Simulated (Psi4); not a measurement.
C2HF3: single-point calculation (part 1 of 2)

C2HF3, multiplicity 3, computed with OMP2/def2-SVPD, UHF (Psi4 1.11).

The geometry is that of the parent species in another charge or spin state. The geometry comes from this level: PBE0-D4/def2-TZVP.

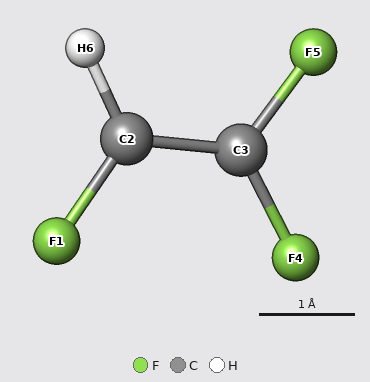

Figure 1. The input geometry (ball-and-stick view, seen at a tilt; atoms are numbered from 1 in the order of the input).

The input (c2hf3.json)
```
{
  "schema_name": "qcschema_input",
  "schema_version": 1,
  "molecule": {
    "schema_name": "qcschema_molecule",
    "schema_version": 2,
    "symbols": ["F", "C", "C", "F", "F", "H"],
    "geometry": [-1.67429735, -1.46567158, 2.4791317, -0.66764024, 0.34317426, 1.04615238, 0.64760914, -0.22922378, -0.99512978, 1.09188375, -2.52108362, -1.80525537, 1.67335248, 1.48721446, -2.46250211, -0.99135032, 2.26464779, 1.6504868],
    "molecular_charge": 0,
    "molecular_multiplicity": 3,
    "fix_symmetry": "c1",
    "fix_com": true,
    "fix_orientation": true
  },
  "driver": "energy",
  "model": {
    "method": "omp2",
    "basis": "def2-SVPD"
  },
  "keywords": {
    "reference": "uhf",
    "puream": true,
    "e_convergence": 1e-09,
    "d_convergence": 1e-08,
    "scf_type": "pk",
    "num_frozen_docc": 5,
    "maxiter": 200
  }
}
```

Run on 1 thread of Intel Xeon @ 2.50GHz (Skylake/Cascade Lake), 16 GiB of memory available, shared host.

Run as:
```bash
psi4 --qcschema c2hf3.json -n 1 --memory 1600MB
```

What the program printed
```
Psi4 1.11 release

   => Loading Basis Set <=

    Name: DEF2-SVPD
    Role: ORBITAL
    Keyword: BASIS

         ---------------------------------------------------------
                                   SCF
                              UHF Reference
                        1 Threads,   1525 MiB Core
         ---------------------------------------------------------

  ==> Geometry <==

    Molecular point group: c1
    Full point group: C1

    Geometry (in Bohr), charge = 0, multiplicity = 3:

       Center              X                  Y                   Z               Mass
    ------------   -----------------  -----------------  -----------------  -----------------
         F           -1.674297350000    -1.465671580000     2.479131700000    18.998403162730
         C           -0.667640240000     0.343174260000     1.046152380000    12.000000000000
         C            0.647609140000    -0.229223780000    -0.995129780000    12.000000000000
         F            1.091883750000    -2.521083620000    -1.805255370000    18.998403162730
         F            1.673352480000     1.487214460000    -2.462502110000    18.998403162730
         H           -0.991350320000     2.264647790000     1.650486800000     1.007825032230

  Running in c1 symmetry.

  Rotational constants: A =      0.30100  B =      0.12729  C =      0.08946 [cm^-1]
  Rotational constants: A =   9023.89567  B =   3816.10927  C =   2681.95164 [MHz]
  Nuclear repulsion =  173.973934946271527

  Charge       = 0
  Multiplicity = 3
  Electrons    = 40
  Nalpha       = 21
  Nbeta        = 19

  ==> Algorithm <==

  SCF Algorithm Type is PK.
  DIIS enabled.
  MOM disabled.
  Fractional occupation disabled.
  Guess Type is SAD.
  Energy threshold   = 1.00e-09
  Density threshold  = 1.00e-08
  Integral threshold = 1.00e-12

  ==> Primary Basis <==

  Basis Set: DEF2-SVPD
    Blend: DEF2-SVPD
    Number of shells: 47
    Number of basis functions: 117
    Number of Cartesian functions: 127
    Spherical Harmonics?: true
    Max angular momentum: 2

  ==> Integral Setup <==

  Using in-core PK algorithm.
   Calculation information:
      Number of atoms:                   6
      Number of AO shells:              47
      Number of primitives:             79
      Number of atomic orbitals:       127
      Number of basis functions:       117

      Integral cutoff                 1.00e-12
      Number of threads:                 1

  Performing in-core PK
  Using 47658312 doubles for integral storage.
  We computed 608073 shell quartets total.
  Whereas there are 636756 unique shell quartets.

  ==> DiskJK: Disk-Based J/K Matrices <==

    J tasked:                  Yes
    K tasked:                  Yes
    wK tasked:                  No
    Memory [MiB]:             1144
    Schwarz Cutoff:          1E-12

  Minimum eigenvalue in the overlap matrix is 9.5829547130E-05.
  Reciprocal condition number of the overlap matrix is 1.1303169912E-05.
    Using symmetric orthogonalization.

  ==> Pre-Iterations <==

  SCF Guess: Superposition of Atomic Densities via on-the-fly atomic UHF (no occupation information).

   -------------------------
    Irrep   Nso     Nmo
   -------------------------
     A        117     117
   -------------------------
    Total     117     117
   -------------------------

  ==> Iterations <==

                        Total Energy        Delta E     RMS |[F,P]|

   @UHF iter SAD:  -373.78387143358128   -3.73784e+02   0.00000e+00
   @UHF iter   1:  -374.08112530621077   -2.97254e-01   3.16806e-03 ADIIS/DIIS
   @UHF iter   2:  -374.14017836542456   -5.90531e-02   1.43573e-03 ADIIS/DIIS
   @UHF iter   3:  -374.15220994690014   -1.20316e-02   5.11544e-04 ADIIS/DIIS
   @UHF iter   4:  -374.15508059175357   -2.87064e-03   1.61006e-04 ADIIS/DIIS
   @UHF iter   5:  -374.15561285486126   -5.32263e-04   8.08712e-05 DIIS
   @UHF iter   6:  -374.15575993066750   -1.47076e-04   3.54709e-05 DIIS
   @UHF iter   7:  -374.15578203070703   -2.21000e-05   1.55068e-05 DIIS
   @UHF iter   8:  -374.15578588761184   -3.85690e-06   5.64478e-06 DIIS
   @UHF iter   9:  -374.15578648999741   -6.02386e-07   1.95762e-06 DIIS
   @UHF iter  10:  -374.15578658961465   -9.96172e-08   7.41361e-07 DIIS
   @UHF iter  11:  -374.15578660892538   -1.93107e-08   4.24474e-07 DIIS
   @UHF iter  12:  -374.15578661530219   -6.37681e-09   2.64001e-07 DIIS
   @UHF iter  13:  -374.15578661934103   -4.03884e-09   1.22356e-07 DIIS
   @UHF iter  14:  -374.15578662042157   -1.08054e-09   4.88919e-08 DIIS
   @UHF iter  15:  -374.15578662055367   -1.32104e-10   2.17925e-08 DIIS
   @UHF iter  16:  -374.15578662057021   -1.65414e-11   1.04467e-08 DIIS
   @UHF iter  17:  -374.15578662057260   -2.38742e-12   3.84439e-09 DIIS
  Energy and wave function converged.

  ==> Post-Iterations <==

   @Spin Contamination Metric:   2.132382780E-02
   @S^2 Expected:                2.000000000E+00
   @S^2 Observed:                2.021323828E+00
   @S   Expected:                1.000000000E+00
   @S   Observed:                1.000000000E+00

    Orbital Energies [Eh]
    ---------------------

    Alpha Occupied:

       1A    -26.357652     2A    -26.351701     3A    -26.347655
       4A    -11.400764     5A    -11.352307     6A     -1.696590
       7A     -1.644382     8A     -1.626438     9A     -1.123469
      10A     -0.909776    11A     -0.829305    12A     -0.829167
      13A     -0.820881    14A     -0.756079    15A     -0.744998
      16A     -0.725776    17A     -0.703601    18A     -0.674357
      19A     -0.621851    20A     -0.535741    21A     -0.261919

    Alpha Virtual:

      22A      0.085341    23A      0.115302    24A      0.151868
      25A      0.176917    26A      0.181889    27A      0.198141
      28A      0.212214    29A      0.222680    30A      0.238380
      31A      0.254230    32A      0.263987    33A      0.278177
      34A      0.288955    35A      0.305169    36A      0.341650
      37A      0.374201    38A      0.405901    39A      0.427860
      40A      0.441878    41A      0.445151    42A      0.463453
      43A      0.474753    44A      0.503265    45A      0.506357
      46A      0.558605    47A      0.600382    48A      0.641653
      49A      0.682228    50A      0.682268    51A      0.706264
      52A      0.731049    53A      0.740911    54A      0.772658
      55A      0.789627    56A      0.798731    57A      0.803142
      58A      0.838643    59A      0.853933    60A      0.860029
      61A      0.885842    62A      0.893026    63A      0.913853
      64A      0.919202    65A      0.934094    66A      0.949638
      67A      0.981066    68A      1.063618    69A      1.072508
      70A      1.105947    71A      1.145624    72A      1.168913
      73A      1.251495    74A      1.289580    75A      1.341072
      76A      1.376266    77A      1.454412    78A      1.602034
      79A      1.678409    80A      1.846319    81A      1.944623
      82A      1.972733    83A      2.010903    84A      2.091313
      85A      2.099598    86A      2.104853    87A      2.149072
      88A      2.171429    89A      2.204952    90A      2.256832
      91A      2.257686    92A      2.331089    93A      2.469226
      94A      2.498431    95A      2.522970    96A      2.583160
      97A      2.666330    98A      2.674385    99A      2.701702
     100A      2.898514   101A      3.077099   102A      3.321586
     103A      3.666872   104A      3.680476   105A      3.694238
     106A      3.696151   107A      3.725123   108A      3.740355
     109A      3.771228   110A      3.788325   111A      3.809423
     112A      3.876365   113A      3.960928   114A      4.160981
     115A      4.305686   116A      4.403913   117A      4.521395

    Beta Occupied:

       1A    -26.353925     2A    -26.347365     3A    -26.342718
       4A    -11.369685     5A    -11.325938     6A     -1.679459
       7A     -1.630334     8A     -1.616957     9A     -1.032119
      10A     -0.879142    11A     -0.819580    12A     -0.810407
      13A     -0.741813    14A     -0.735004    15A     -0.696402
      16A     -0.686519    17A     -0.673552    18A     -0.671334
      19A     -0.607052

    Beta Virtual:

      20A      0.027572    21A      0.090343    22A      0.117779
      23A      0.157642    24A      0.184972    25A      0.190702
      26A      0.198932    27A      0.220726    28A      0.222834
      29A      0.231755    30A      0.258087    31A      0.264914
      32A      0.275793    33A      0.285686    34A      0.303332
      35A      0.372647    36A      0.374517    37A      0.389696
      38A      0.415109    39A      0.434327    40A      0.465117
      41A      0.466435    42A      0.472869    43A      0.495975
      44A      0.533099    45A      0.543037    46A      0.566918
      47A      0.614784    48A      0.654556    49A      0.694087
      50A      0.698778    51A      0.720973    52A      0.737292
      53A      0.766287    54A      0.797383    55A      0.800911
      56A      0.808786    57A      0.836129    58A      0.842008
      59A      0.856919    60A      0.882058    61A      0.895664
      62A      0.896021    63A      0.917434    64A      0.926939
      65A      0.953405    66A      0.975012    67A      0.983576
      68A      1.066228    69A      1.075117    70A      1.165429
      71A      1.180142    72A      1.199335    73A      1.264100
      74A      1.303263    75A      1.354172    76A      1.400465
      77A      1.464645    78A      1.679577    79A      1.728126
      80A      1.890838    81A      1.976062    82A      1.983379
      83A      2.020841    84A      2.103196    85A      2.111683
      86A      2.144870    87A      2.158649    88A      2.196209
      89A      2.233362    90A      2.289016    91A      2.304525
      92A      2.341264    93A      2.499511    94A      2.540642
      95A      2.548661    96A      2.587354    97A      2.675980
      98A      2.703431    99A      2.747166   100A      2.917484
     101A      3.093586   102A      3.331874   103A      3.674603
     104A      3.690456   105A      3.704260   106A      3.704904
     107A      3.736296   108A      3.744038   109A      3.785519
     110A      3.798409   111A      3.825192   112A      3.894191
     113A      3.963094   114A      4.164214   115A      4.312260
     116A      4.411376   117A      4.527229

    Final Occupation by Irrep:
              A
    DOCC [    19 ]
    SOCC [     2 ]
    NA   [    21 ]
    NB   [    19 ]

  @UHF Final Energy:  -374.15578662057260

   => Energetics <=

    Nuclear Repulsion Energy =            173.9739349462715268
    One-Electron Energy =                -864.9257297313877189
    Two-Electron Energy =                 316.7960081645435366
    Total Energy =                       -374.1557866205725986

  UHF NO Occupations:
  HONO-2 :   19  A 1.9955237
  HONO-1 :   20  A 1.0000000
  HONO-0 :   21  A 1.0000000
  LUNO+0 :   22  A 0.0044763
  LUNO+1 :   23  A 0.0028974
  LUNO+2 :   24  A 0.0009771
  LUNO+3 :   25  A 0.0006420

Computation Completed

Properties will be evaluated at   0.000000,   0.000000,   0.000000 [a0]

Properties computed using the SCF density matrix

 Multipole Moments:

 ------------------------------------------------------------------------------------
     Multipole            Electronic (a.u.)      Nuclear  (a.u.)        Total (a.u.)
 ------------------------------------------------------------------------------------

 L = 1.  Multiply by 2.5417464519 to convert [e a0] to [Debye]
 Dipole X            :         -8.8313803            8.7069130           -0.1244673
 Dipole Y            :         20.1102478          -19.5475160            0.5627318
 Dipole Z            :         14.3633317          -14.1410096            0.2223221
 Magnitude           :                                                    0.6177267

 ------------------------------------------------------------------------------------

	total time  =          6 seconds =       0.10 minutes
  Constructing Basis Sets for DFOCC...

   => Loading Basis Set <=

    Name: (DEF2-SVPD AUX)
    Role: JKFIT
    Keyword: DF_BASIS_SCF

   => Loading Basis Set <=

    Name: (DEF2-SVPD AUX)
    Role: RIFIT
    Keyword: DF_BASIS_CC
```

The Psi4 run behind this (6 atoms in its input) needed 2.3 min (wall time) on one thread of Intel Xeon Platinum 8259CL (Skylake/Cascade Lake). The machine was shared, so the time is rough.
